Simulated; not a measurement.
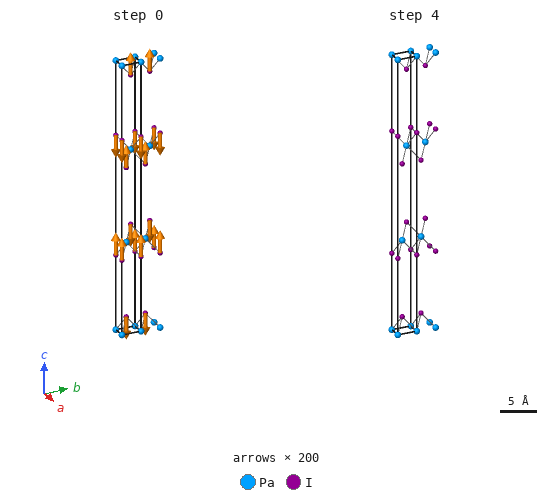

The structure of solid PaI$_{2}$ (built on the CdCl2 type) before (left) and after (right) a relaxation, at one scale. The orange arrows give the displacements (the part carried along by the change of the cell is left out), 200 times their true length.

A ball-and-stick model of the conventional cell (3 times the calculation's cell), repeated 1 × 2 × 1 with one cell outlined, seen slightly off an axis. Lengths and directions refer to the drawn axes.

Level of theory: DFT PBEsol, scalar-relativistic, plane waves, PAW.

Input file:
```yaml
crystal:
  lattice:
    - [1.8740496939, 1.0819830952, 13.0881740686]
    - [-1.8740496939, 1.0819830952, 13.0881740686]
    - [0.0, -2.1639661904, 13.0881740686]
  atoms:
    - { symbol: Pa, position: [0.0, 0.0, 0.0], spin: 0.48 }
    - { symbol: I, position: [0.2774471295, 0.2774471295, 0.2774471295] }
    - { symbol: I, position: [0.7225528705, 0.7225528705, 0.7225528705] }
basis:
  ecutwfc: 420
  ecutrho_ratio: 4
kpoints:
  mp_grid: { grid: [10, 10, 10] }
hamiltonian:
  xc: pbesol
scf:
  occupations: { method: gaussian, width: 0.05 }
  lower_state_search: "off"
output:
  forces: true
  stress: true
  eigenvalues: true
  populations: true
magnetization:
  spin_polarized: true
relax:
  f_tol: 0.01
  max_steps: 40
  cell: { stress_tol: 0.1, fix: [volume] }
checkpoint:
  read: start.run
  write: ck
  compress: false
  write_wavefunctions: false
  write_every: 100000
```

Describe what moved and what it gained.

Answer. The largest moves relative to the cell, 0.017 Å, are those of I2 and I3. I3 goes along −c. Pa stays in place. The drawn cell changes at constant volume: a = b 3.748 → 3.708 Å (−1.1 %), c 39.265 → 40.125 Å (+2.2 %). Near-neighbour distances that change, for instance: Pa1–I2 3.082 → 3.088 Å. The space group stays R-3m (No. 166). The energy falls by 3.2 meV per atom in 3 accepted moves (4 points after the start). Largest force component: 0.12 eV/Å at the start, 0.0028 eV/Å at the end. The pressure goes from −0.18 to −0.01 GPa. At 1 point the geometry stayed and the basis and grid were re-selected for the new cell (energy shift of less than 0.05 meV per atom at most each time).
